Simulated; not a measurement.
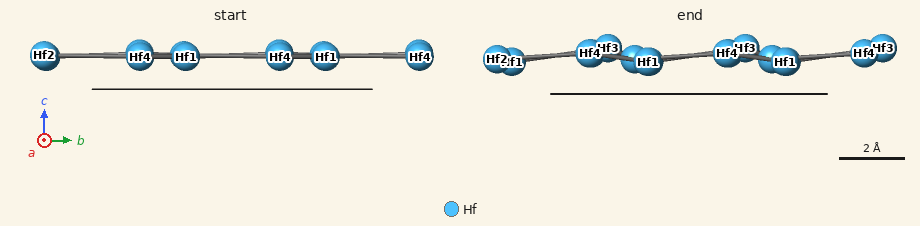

The structure of a free-standing layer of Hf (a generated structure, set up in P1) (coarse preliminary run) before (left) and after (right) a relaxation, at one scale.

The picture is a ball-and-stick view of the 1 × 2 repeat of the cell, outlined in the plane, without the vacuum, seen along the a axis.

All numbers below come from an electronic-structure code, DFT PBE, scalar-relativistic, plane waves, PAW. Settings: plane-wave cutoff 420 eV; k-point mesh 6 × 6 × 1; occupations gaussian; smearing width 0.2 eV; no spin polarisation; cell and atoms relaxed; force threshold 0.025 eV/Å; at most 60 steps.

**Describe what moved and what it gained.**

The run was cut off at its time limit before the relaxation converged, so the last structure is only a point on the way. The energy falls by 0.593 eV per cell of the calculation in 2 geometry steps. The largest force component goes from 0.35 to 0.61 eV/Å. The largest move relative to the cell and the layer's centre is that of Hf3, 0.36 Å at 62° to the normal (+c side). In the plane the drawn cell goes a 9.721 → 9.665 Å (−0.6 %), b 9.938 → 9.822 Å (−1.2 %). Near-neighbour distances that change, for instance: Hf1–Hf3 2.894 → 3.004 Å, Hf2–Hf4 2.971 → 2.868 Å, Hf1–Hf4 2.791 → 2.834 Å, Hf1–Hf3 (another image) 2.878 → 2.846 Å. Bond angles that change, for instance: Hf3–Hf2–Hf4 116.4° → 102.9°, Hf1–Hf3–Hf2 119.7° → 106.7°, Hf1–Hf3–Hf2 121.3° → 133.5°.

The PBE cell relaxation behind this (4 atoms in its input) was stopped at its time limit after 5.1 min of wall time on one thread of Intel Xeon 6975P-C (Granite Rapids), with a peak memory of 1.4 GiB. The command was `dft run input.yaml --threads 1 --pin off --max-ram 2048MiB --backend cpu --events-out ev --progress --plain --runs-dir out`. The host was shared, so the time is rough. The program was a development build.
